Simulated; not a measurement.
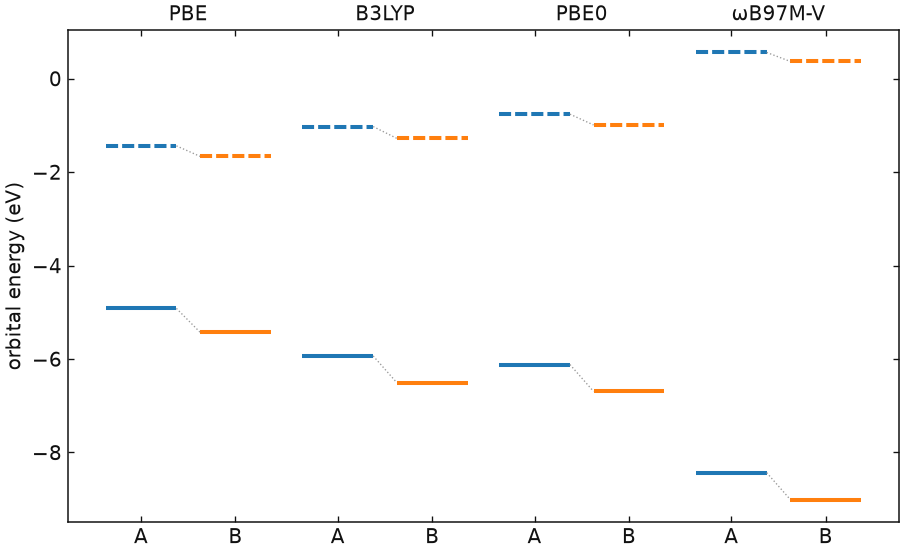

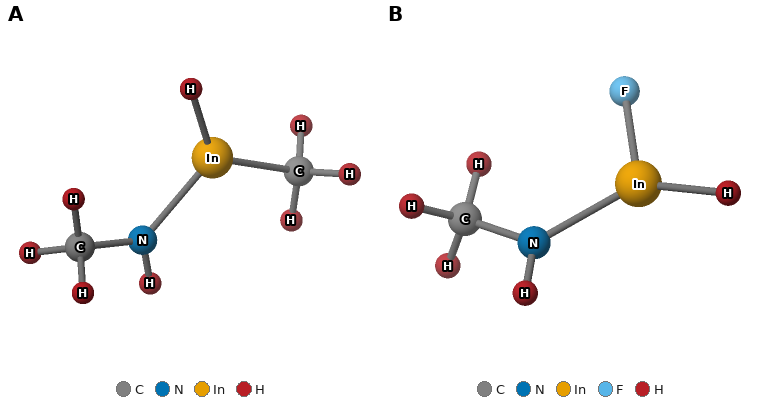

One change: A, C₂H₈InN (SMILES C[NH][InH][CH3]), becomes B, CH₅FInN (SMILES C[NH][InH][F]). CH₃ on In is replaced by F. HOMO (solid) and LUMO (dashed) computed in def2-TZVPP at PBE0-D4/def2-TZVP geometries, both minima by their frequencies, gas phase. Empty levels above zero depend strongly on the basis.

> What does the change do to HOMO and LUMO?

PBE: the HOMO falls by 0.51 eV, the LUMO falls by 0.22 eV, and the separation goes from 3.48 to 3.76 eV. B3LYP: the HOMO falls by 0.57 eV, the LUMO falls by 0.25 eV, and the separation goes from 4.91 to 5.23 eV. PBE0: the HOMO falls by 0.58 eV, the LUMO falls by 0.23 eV, and the separation goes from 5.36 to 5.70 eV. ωB97M-V: the HOMO falls by 0.58 eV, the LUMO falls by 0.19 eV, and the separation goes from 8.99 to 9.38 eV.

> Do the functionals agree on the effect?

They agree on the direction for both levels; the HOMO shift lies between −0.58 and −0.51 eV and the LUMO shift between −0.25 and −0.19 eV, while the separations themselves differ by up to 5.6 eV between functionals.

Known limits of this run: core potentials past krypton; spin-orbit coupling is left out, and with In it can shift these values; one conformer of each flexible molecule.
